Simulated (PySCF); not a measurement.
**Run report: SiHF, geometry relaxation**

SiHF, multiplicity 3, SMILES F[SiH], computed with PBE0-D3(BJ)/def2-SVP geometry optimisation, gas phase (PySCF 2.14.0).

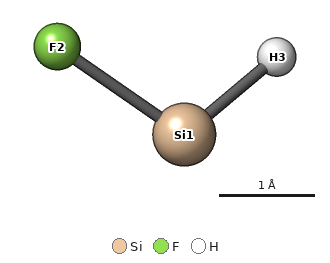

**Figure 1.** The input geometry (ball-and-stick view, seen at an oblique angle; atoms are numbered from 1 in the order of the input). Bond lengths as drawn: F–Si 1.67 Å and H–Si 1.40 Å.

**Input**
```
{"job": {"xc": "PBE0", "basis": "def2-SVP", "d3": "d3bj", "grid": 2, "kind": "geom", "shake": 0.01}, "charge": 0, "multiplicity": 3}
Si    -0.369381    -0.481120     0.030890
F     -0.638962     1.163785     0.063944
H      1.002875    -0.715067    -0.101460
```

The first line tells a small driver script what to run in PySCF; the rest is the geometry in Å.

Machine: 1 CPU thread, shared host.

Launched with:
```bash
OMP_NUM_THREADS=1 python <driver script> task.json out
```

**The program's output**
```
step   0  E = -389.47179471  max force = 0.040512
step   1  E = -389.47592888  max force = 0.011964
step   2  E = -389.47680187  max force = 0.002543
step   3  E = -389.47685085  max force = 0.000149
step   4  E = -389.47685213  max force = 0.000131
optimisation converged
```

**Trajectory as extended XYZ (Å, eV, eV/Å), 5 frames, from step=0 to step=4**
```
3
Properties=species:S:1:pos:R:3:forces:R:3 step=0 energy=-10598.06735
Si   -0.3694   -0.4811    0.0309   -2.0204   1.5712   0.1995
F    -0.6390    1.1638    0.0639   -0.0628  -0.9522   0.0034
H     1.0029   -0.7151   -0.1015    2.0832  -0.6190  -0.2029
3
Properties=species:S:1:pos:R:3:forces:R:3 step=1 energy=-10598.17985
Si   -0.3123   -0.4252    0.0246   -0.5854  -0.6152   0.0547
F    -0.8133    1.1121    0.0838    0.0094   0.5429  -0.0028
H     1.1201   -0.7193   -0.1150    0.5760   0.0723  -0.0519
3
Properties=species:S:1:pos:R:3:forces:R:3 step=2 energy=-10598.20360
Si   -0.3392   -0.4483    0.0273   -0.1308  -0.1197   0.0158
F    -0.7933    1.1173    0.0791    0.0231   0.0876  -0.0099
H     1.1271   -0.7014   -0.1131    0.1077   0.0320  -0.0059
3
Properties=species:S:1:pos:R:3:forces:R:3 step=3 energy=-10598.20493
Si   -0.3478   -0.4561    0.0287   -0.0043   0.0006   0.0042
F    -0.7854    1.1172    0.0733   -0.0003  -0.0023  -0.0076
H     1.1277   -0.6935   -0.1086    0.0045   0.0017   0.0034
3
Properties=species:S:1:pos:R:3:forces:R:3 step=4 energy=-10598.20497
Si   -0.3478   -0.4566    0.0291    0.0029   0.0034   0.0031
F    -0.7861    1.1166    0.0694   -0.0018  -0.0039  -0.0067
H     1.1285   -0.6924   -0.1052   -0.0011   0.0005   0.0036
```

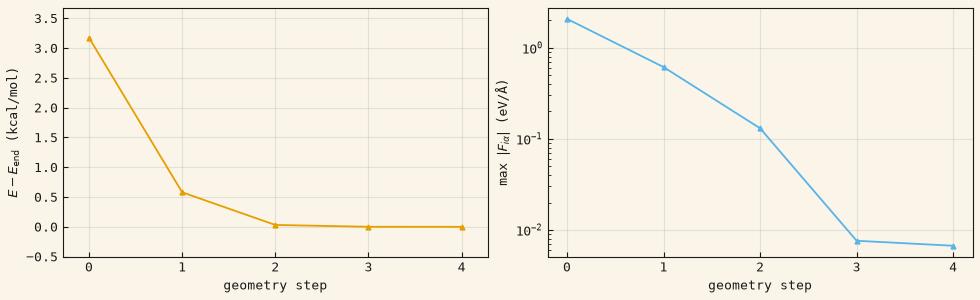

**Figure 2.** Progress of the relaxation, step by step (steps are counted from 0).

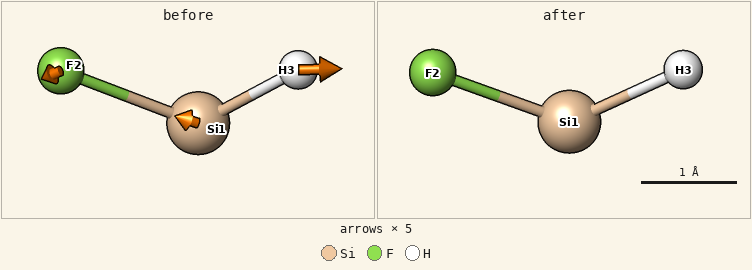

**Figure 3.** Before (left) and after (right) the relaxation, at one scale (ball-and-stick view, seen at a tilt). The orange arrows give the displacements, magnified 5 times. Over 4 geometry steps the energy falls by 3.17 kcal/mol. Largest force component: 2.1 eV/Å at the start, 0.0067 eV/Å at the end. H3 moves most after the best rigid fit: 0.095 Å. Largest moves by element: H 0.095 Å, Si 0.057 Å, F 0.053 Å. Among the contacts that change: Si1–H3 1.398 → 1.501 Å, Si1–F2 1.667 → 1.634 Å. Among the angles that change: F2–Si1–H3 109.0° → 114.7°. (Atoms are counted from 1 in the order of the input.)

**Results in brief**

```json
{"quantity": "outcome", "value": "converged"}
{"quantity": "total energy", "value": "−389.476852 hartree"}
{"quantity": "⟨S²⟩", "value": "2.002"}
{"quantity": "dipole moment", "value": "1.52 D"}
{"quantity": "point group", "value": "Cs"}
{"quantity": "wall time", "value": "7.4 s"}
{"quantity": "peak memory", "value": "0.25 GiB"}
```

Hardware: one thread of Arm Neoverse N1. The machine was shared with other jobs.
